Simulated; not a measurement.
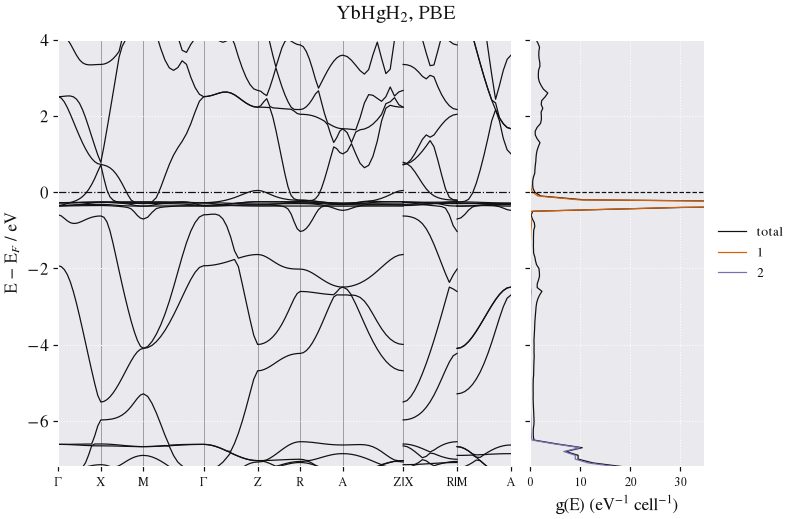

Band structure and density of states. Energies are counted from the Fermi level. The partial curves are projected on Löwdin-orthogonalised atomic shells.

The material is YbHgH$_{2}$, space group P4/mmm, 4 atoms in the cell; a = 4.29 Å, b = 4.29 Å, c = 3.39 Å, α = 90.00°, β = 90.00°, γ = 90.00°.

Method: DFT PBE, scalar-relativistic, plane waves, PAW, no spin polarisation, 12×12×14 k mesh, 420 eV cutoff, Gaussian smearing of 0.1 eV.

Assign each number in the legend. The candidates: Hg 5d, Yb 4f.

1 is Yb 4f; 2 is Hg 5d.

Does this material conduct, going by its bands?

A metal: 2 bands cross the Fermi level along this path.

The structure is an invented one, so it need not be a known or stable phase. Spin-orbit coupling is left out, which matters for Hg and Yb.

Run time: the PBE single point behind this (4 atoms in its input) took 75 s of wall time on one thread of Arm Neoverse V1, with a peak memory of 0.7 GiB. The host was shared, so the time is rough. The program was a development build.
